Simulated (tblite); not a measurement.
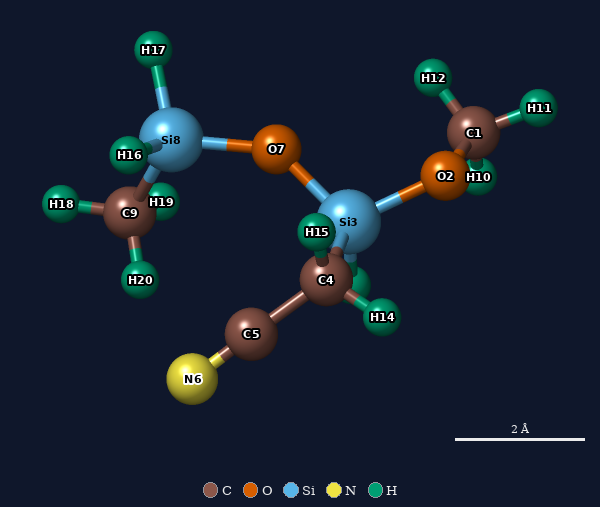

**Figure 1.** The structure as given in the input (ball-and-stick view, seen at a tilt; atoms are numbered from 1 in the order of the input). Bond lengths as drawn: C–C 1.45 Å, C–H 1.09 to 1.11 Å, C–N 1.16 Å, C–O 1.43 Å, C–Si 1.85 to 1.88 Å, H–Si 1.47 to 1.48 Å and O–Si 1.65 to 1.67 Å.

**Geometry relaxation of C$_{4}$H$_{11}$NO$_{2}$Si$_{2}$ (part 1 of 3)**

System: C$_{4}$H$_{11}$NO$_{2}$Si$_{2}$.
Method: GFN2-xTB geometry optimisation, gas phase (tblite 0.8.0).

It belongs to a series of runs on one base structure; here: H on C replaced by CN.

What the program printed
```
step      E/eV     max force
  0    -783.38050    2.218
  1    -783.42326    5.343
  2    -783.50006    1.379
  3    -783.53896    0.672
  4    -783.55929    0.449
  5    -783.58956    0.795
  6    -783.60619    0.509
  7    -783.62082    0.240
  8    -783.63209    0.369
  9    -783.64299    0.437
 10    -783.65153    0.307
 11    -783.65907    0.215
 12    -783.66607    0.296
 13    -783.67214    0.288
 14    -783.67628    0.150
 15    -783.67878    0.133
 16    -783.68055    0.101
 17    -783.68222    0.104
 18    -783.68388    0.116
 19    -783.68552    0.101
 20    -783.68725    0.139
 21    -783.68918    0.157
 22    -783.69114    0.105
 23    -783.69271    0.095
 24    -783.69376    0.086
 25    -783.69459    0.101
 26    -783.69542    0.096
 27    -783.69629    0.075
 28    -783.69718    0.072
 29    -783.69806    0.074
 30    -783.69891    0.066
 31    -783.69970    0.060
 32    -783.70041    0.058
 33    -783.70107    0.064
 34    -783.70176    0.059
 35    -783.70256    0.072
 36    -783.70357    0.071
 37    -783.70482    0.093
 38    -783.70627    0.103
 39    -783.70763    0.076
 40    -783.70854    0.074
 41    -783.70905    0.074
 42    -783.70942    0.055
 43    -783.70980    0.044
 44    -783.71017    0.045
 45    -783.71054    0.049
 46    -783.71091    0.047
 47    -783.71132    0.053
 48    -783.71180    0.059
 49    -783.71232    0.058
 50    -783.71281    0.054
 51    -783.71324    0.049
 52    -783.71365    0.046
 53    -783.71406    0.052
 54    -783.71442    0.057
 55    -783.71474    0.045
 56    -783.71500    0.046
 57    -783.71521    0.041
 58    -783.71538    0.029
 59    -783.71554    0.030
 60    -783.71575    0.042
 61    -783.71607    0.067
 62    -783.71652    0.086
 63    -783.71702    0.074
 64    -783.71753    0.079
 65    -783.71810    0.081
 66    -783.71885    0.089
 67    -783.71983    0.149
 68    -783.72075    0.111
 69    -783.72127    0.080
 70    -783.72153    0.043
 71    -783.72172    0.036
 72    -783.72197    0.058
 73    -783.72239    0.072
 74    -783.72262    0.052
 75    -783.72280    0.034
 76    -783.72298    0.033
 77    -783.72314    0.044
 78    -783.72327    0.034
 79    -783.72340    0.021
 80    -783.72352    0.026
 81    -783.72364    0.024
 82    -783.72376    0.024
 83    -783.72388    0.029
 84    -783.72402    0.028
 85    -783.72417    0.033
 86    -783.72430    0.034
 87    -783.72442    0.029
 88    -783.72455    0.025
 89    -783.72469    0.028
 90    -783.72478    0.017
 91    -783.72483    0.021
 92    -783.72487    0.028
 93    -783.72494    0.030
 94    -783.72507    0.032
 95    -783.72521    0.028
 96    -783.72537    0.035
 97    -783.72558    0.042
 98    -783.72595    0.065
 99    -783.72653    0.078
100    -783.72718    0.070
101    -783.72768    0.045
102    -783.72800    0.044
103    -783.72829    0.041
104    -783.72871    0.113
105    -783.72927    0.103
106    -783.72992    0.067
107    -783.73047    0.098
108    -783.73074    0.100
109    -783.73116    0.065
110    -783.73184    0.047
111    -783.73217    0.035
112    -783.73243    0.028
113    -783.73254    0.032
114    -783.73266    0.027
115    -783.73277    0.059
116    -783.73295    0.060
117    -783.73316    0.039
118    -783.73344    0.036
119    -783.73363    0.035
120    -783.73395    0.043
121    -783.73422    0.077
122    -783.73443    0.031
123    -783.73455    0.060
124    -783.73471    0.030
125    -783.73489    0.027
126    -783.73507    0.030
127    -783.73526    0.037
128    -783.73549    0.043
129    -783.73582    0.038
130    -783.73632    0.049
131    -783.73705    0.076
132    -783.73793    0.086
133    -783.73888    0.073
134    -783.73980    0.081
135    -783.74125    0.093
136    -783.74263    0.080
137    -783.74438    0.063
138    -783.74489    0.065
139    -783.74594    0.067
140    -783.74676    0.053
141    -783.74737    0.045
142    -783.74771    0.051
143    -783.74792    0.039
144    -783.74812    0.034
145    -783.74829    0.020
146    -783.74839    0.021
147    -783.74845    0.025
148    -783.74851    0.020
149    -783.74857    0.018
150    -783.74862    0.017
151    -783.74867    0.018
152    -783.74874    0.016
153    -783.74881    0.017
154    -783.74888    0.014
155    -783.74893    0.014
156    -783.74899    0.015
157    -783.74905    0.017
158    -783.74912    0.017
159    -783.74917    0.016
160    -783.74920    0.014
161    -783.74923    0.012
162    -783.74925    0.014
163    -783.74929    0.016
164    -783.74935    0.025
165    -783.74947    0.029
166    -783.74967    0.033
167    -783.74996    0.032
168    -783.75029    0.042
169    -783.75058    0.036
170    -783.75080    0.039
171    -783.75098    0.035
172    -783.75112    0.019
173    -783.75119    0.016
174    -783.75123    0.017
175    -783.75128    0.023
176    -783.75135    0.021
177    -783.75143    0.015
178    -783.75149    0.014
179    -783.75155    0.017
180    -783.75162    0.015
181    -783.75166    0.013
182    -783.75169    0.023
183    -783.75171    0.011
184    -783.75174    0.011
185    -783.75175    0.010
186    -783.75177    0.009
```

Trajectory as extended XYZ (Å, eV, eV/Å), 24 of the 187 frames kept, from step=0 to step=186
```
20
Properties=species:S:1:pos:R:3:forces:R:3 step=0 energy=-783.38050
C    -2.1292   -2.3950    0.0045   -0.9900   0.2960   0.2150
O    -2.3369   -0.9853   -0.1076    1.3830   0.0570   0.0000
Si   -0.9882   -0.0252   -0.3613   -0.0820  -1.5360   0.3260
C    -1.4856    1.7759   -0.5688    0.2160   0.7640   0.3730
C    -0.3800    2.5793   -1.0616    0.7040   0.6370  -0.4050
N     0.4940    3.2241   -1.4735   -1.6170  -1.2790   0.8190
O     0.1020   -0.2941    0.8422    0.0580   0.4170  -0.4220
Si    1.6121    0.2002    1.3418   -0.8150   0.4050   1.0700
C     2.9244   -0.0494    0.0648    0.4730  -0.0290  -0.7850
H    -1.6980   -2.8033   -0.9045    0.2170   0.0840  -0.0240
H    -3.1203   -2.8627    0.1412    0.2560   0.2840  -0.0400
H    -1.5234   -2.6482    0.8758    0.1260   0.1790  -0.1670
H    -0.3930   -0.4923   -1.6202    0.0970   0.0370   0.0480
H    -2.3281    1.8365   -1.2538    0.0730   0.1230  -0.1230
H    -1.8304    2.1725    0.4041    0.2460   0.0220  -0.3970
H     1.5073    1.6279    1.7208   -0.0950  -0.2160  -0.1450
H     1.9592   -0.5557    2.5671   -0.3530  -0.0680  -0.2610
H     3.8938    0.2740    0.4372   -0.0670  -0.0420  -0.0440
H     3.0060   -1.0964   -0.2139    0.0800  -0.0100  -0.1120
H     2.7091    0.5279   -0.8376    0.0880  -0.1270   0.0740
20
Properties=species:S:1:pos:R:3:forces:R:3 step=8 energy=-783.63209
C    -2.1518   -2.3808    0.0158    0.1640   0.0960   0.0010
O    -2.2366   -0.9811   -0.0792   -0.0760  -0.0090  -0.0450
Si   -0.9335   -0.0710   -0.3845   -0.0040   0.0590  -0.0570
C    -1.5042    1.7411   -0.5375   -0.0450   0.0370  -0.0760
C    -0.4269    2.5261   -1.0297    0.3230   0.1430  -0.1050
N     0.4372    3.1608   -1.4332   -0.0200  -0.0860   0.0480
O     0.1429   -0.2281    0.8109    0.0150  -0.0140  -0.0480
Si    1.6118    0.2410    1.3787    0.0430   0.0310  -0.0340
C     2.9233   -0.0514    0.0471    0.0290   0.0260   0.0640
H    -1.6892   -2.7896   -0.8870   -0.1290  -0.0250   0.0290
H    -3.1532   -2.7937    0.1442    0.0740   0.1110   0.0160
H    -1.5135   -2.6394    0.8612   -0.0960  -0.1190   0.0680
H    -0.3332   -0.5027   -1.6468    0.1060   0.0080   0.0030
H    -2.3104    1.8490   -1.2606   -0.1690  -0.1280   0.0780
H    -1.8074    2.1920    0.4048   -0.1400  -0.1710   0.1300
H     1.4683    1.6572    1.7143    0.0370   0.0040   0.0280
H     1.8508   -0.6084    2.5500   -0.1490  -0.0060  -0.0440
H     3.8886    0.2658    0.4198    0.1580   0.0330  -0.0110
H     3.0152   -1.0944   -0.2396   -0.0630  -0.0640   0.0190
H     2.7167    0.5181   -0.8518   -0.0580   0.0730  -0.0640
20
Properties=species:S:1:pos:R:3:forces:R:3 step=16 energy=-783.68055
C    -2.1477   -2.3622    0.0283    0.0050   0.0030  -0.0100
O    -2.1926   -0.9662   -0.0868   -0.0790  -0.0160  -0.0300
Si   -0.8979   -0.0624   -0.4247    0.0040  -0.0380  -0.0220
C    -1.5166    1.7319   -0.5412   -0.0570  -0.0090  -0.0210
C    -0.4368    2.5260   -1.0198    0.0770   0.0210  -0.0210
N     0.4633    3.1175   -1.4101   -0.0650  -0.0130   0.0420
O     0.1740   -0.1989    0.7679    0.0180  -0.0150   0.0150
Si    1.6241    0.2644    1.3723    0.0440   0.0170   0.0270
C     2.9429   -0.0356    0.0487   -0.0010   0.0050   0.0150
H    -1.7178   -2.7981   -0.8760   -0.0470  -0.0440   0.0300
H    -3.1664   -2.7215    0.1626   -0.0250  -0.0060   0.0120
H    -1.5339   -2.6605    0.8807   -0.0240   0.0450  -0.0080
H    -0.2564   -0.4990   -1.6594    0.0390   0.0050  -0.0930
H    -2.3551    1.8128   -1.2282   -0.0370   0.0100  -0.0650
H    -1.8361    2.1116    0.4274    0.0140  -0.0170   0.0710
H     1.4784    1.6747    1.7288    0.0640   0.0080   0.0260
H     1.7337   -0.6312    2.5238    0.0370   0.0120   0.0340
H     3.9296    0.2634    0.3836    0.0360   0.0170   0.0230
H     2.9937   -1.0846   -0.2304    0.0000  -0.0360   0.0020
H     2.7125    0.5286   -0.8503   -0.0010   0.0520  -0.0290
20
Properties=species:S:1:pos:R:3:forces:R:3 step=24 energy=-783.69376
C    -2.1731   -2.3560    0.0311    0.0050  -0.0410  -0.0060
O    -2.1898   -0.9666   -0.1393   -0.0180  -0.0340  -0.0110
Si   -0.8807   -0.0759   -0.4601    0.0080  -0.0130   0.0140
C    -1.5329    1.7074   -0.5507    0.0040   0.0290   0.0030
C    -0.4523    2.5118   -1.0068    0.0400   0.0550  -0.0110
N     0.4505    3.1119   -1.3759   -0.0030   0.0240   0.0070
O     0.1932   -0.1882    0.7391    0.0170   0.0210   0.0200
Si    1.6358    0.2714    1.3779    0.0290   0.0080  -0.0060
C     2.9570   -0.0232    0.0525   -0.0160  -0.0070   0.0200
H    -1.7637   -2.8397   -0.8565    0.0140  -0.0360  -0.0150
H    -3.1940   -2.7008    0.1859   -0.0540   0.0590   0.0310
H    -1.5589   -2.6278    0.8902    0.0050   0.0050   0.0170
H    -0.2226   -0.4835   -1.6977    0.0110  -0.0250  -0.0340
H    -2.3738    1.8114   -1.2334   -0.0030  -0.0350   0.0010
H    -1.8360    2.0543    0.4364   -0.0410   0.0080   0.0190
H     1.5382    1.6826    1.7567   -0.0260  -0.0410  -0.0150
H     1.7318   -0.6207    2.5378    0.0110   0.0190  -0.0420
H     3.9507    0.2660    0.3795   -0.0240  -0.0030   0.0330
H     2.9919   -1.0736   -0.2275    0.0300   0.0060  -0.0310
H     2.7235    0.5501   -0.8421    0.0120  -0.0010   0.0080
20
Properties=species:S:1:pos:R:3:forces:R:3 step=32 energy=-783.70041
C    -2.1931   -2.3610    0.0349    0.0130   0.0050   0.0180
O    -2.1724   -0.9797   -0.1863   -0.0290   0.0220   0.0050
Si   -0.8639   -0.0823   -0.4843    0.0090   0.0090   0.0180
C    -1.5327    1.6991   -0.5507   -0.0070   0.0110  -0.0200
C    -0.4614    2.5266   -0.9910    0.0110  -0.0040  -0.0030
N     0.4395    3.1364   -1.3496   -0.0310   0.0270   0.0180
O     0.2001   -0.1735    0.7258    0.0160  -0.0370   0.0160
Si    1.6434    0.2720    1.3704    0.0080  -0.0030   0.0090
C     2.9699   -0.0218    0.0515   -0.0180   0.0210   0.0350
H    -1.8031   -2.8947   -0.8336   -0.0310   0.0000  -0.0150
H    -3.2260   -2.6556    0.2152   -0.0130  -0.0130   0.0020
H    -1.5795   -2.6145    0.8994    0.0070  -0.0180   0.0440
H    -0.2046   -0.4882   -1.7227    0.0270   0.0060  -0.0050
H    -2.3720    1.7888   -1.2372    0.0050   0.0110  -0.0230
H    -1.8560    2.0290    0.4373    0.0050  -0.0090  -0.0120
H     1.5496    1.6799    1.7641   -0.0220  -0.0420  -0.0340
H     1.7445   -0.6182    2.5306   -0.0080  -0.0070  -0.0360
H     3.9545    0.2671    0.4059    0.0000  -0.0130  -0.0320
H     3.0145   -1.0670   -0.2486    0.0080   0.0430   0.0090
H     2.7433    0.5684   -0.8341    0.0510  -0.0100   0.0070
20
Properties=species:S:1:pos:R:3:forces:R:3 step=40 energy=-783.70854
C    -2.2281   -2.3624    0.0593   -0.0100   0.0260   0.0040
O    -2.1525   -0.9959   -0.2292   -0.0470   0.0570   0.0090
Si   -0.8405   -0.0986   -0.5081   -0.0140   0.0340  -0.0020
C    -1.5302    1.6801   -0.5700    0.0160   0.0140  -0.0120
C    -0.4767    2.5520   -0.9702   -0.0060  -0.0100   0.0120
N     0.3978    3.2182   -1.2922   -0.0290  -0.0180   0.0150
O     0.2100   -0.2065    0.7136    0.0190  -0.0200  -0.0270
Si    1.6486    0.2572    1.3538    0.0280   0.0030  -0.0250
C     3.0030   -0.0012    0.0551    0.0180  -0.0120  -0.0110
H    -1.8892   -2.9534   -0.7931    0.0330   0.0000  -0.0040
H    -3.2703   -2.6000    0.2688   -0.0300  -0.0070   0.0220
H    -1.6147   -2.6034    0.9281    0.0250  -0.0190  -0.0040
H    -0.1529   -0.4812   -1.7390   -0.0030  -0.0050   0.0010
H    -2.3565    1.7697   -1.2748    0.0320  -0.0260   0.0140
H    -1.8825    1.9890    0.4166    0.0040  -0.0290  -0.0410
H     1.5247    1.6619    1.7392   -0.0120   0.0000   0.0110
H     1.7561   -0.6493    2.4990    0.0050   0.0030  -0.0040
H     3.9840    0.2664    0.4351   -0.0120   0.0010   0.0230
H     3.0477   -1.0387   -0.2676    0.0050  -0.0080  -0.0040
H     2.8171    0.6067   -0.8276   -0.0220   0.0160   0.0250
20
Properties=species:S:1:pos:R:3:forces:R:3 step=49 energy=-783.71232
C    -2.2466   -2.3462    0.0737    0.0200  -0.0130   0.0110
O    -2.1608   -0.9831   -0.2270   -0.0070   0.0210  -0.0010
Si   -0.8352   -0.1096   -0.5220    0.0010   0.0290  -0.0020
C    -1.5268    1.6650   -0.5820    0.0010   0.0160  -0.0120
C    -0.4836    2.5591   -0.9559   -0.0120  -0.0020   0.0050
N     0.3770    3.2518   -1.2583   -0.0020  -0.0200   0.0120
O     0.2310   -0.2349    0.6828   -0.0150  -0.0120   0.0220
Si    1.6531    0.2481    1.3422    0.0170  -0.0080  -0.0010
C     3.0214    0.0042    0.0580    0.0180   0.0100  -0.0090
H    -1.9197   -2.9482   -0.7750    0.0020  -0.0030  -0.0440
H    -3.2866   -2.5764    0.3021   -0.0260   0.0120   0.0040
H    -1.6209   -2.5888    0.9325    0.0280  -0.0010   0.0400
H    -0.1433   -0.4897   -1.7497   -0.0330  -0.0330  -0.0350
H    -2.3394    1.7419   -1.3034    0.0090   0.0100   0.0180
H    -1.9029    1.9581    0.4001   -0.0100  -0.0080  -0.0370
H     1.5034    1.6490    1.7349   -0.0020  -0.0130  -0.0010
H     1.7648   -0.6612    2.4828   -0.0020  -0.0130   0.0250
H     3.9951    0.2650    0.4593    0.0160   0.0100   0.0040
H     3.0729   -1.0258   -0.2872   -0.0130   0.0020   0.0100
H     2.8423    0.6324   -0.8110    0.0100   0.0160  -0.0090
```

Run time: the GFN2-xTB geometry optimisation behind this (20 atoms in its input) took 1.8 s on one thread of Arm Neoverse V1, with a peak memory of 0.18 GiB. The host was shared with other jobs.
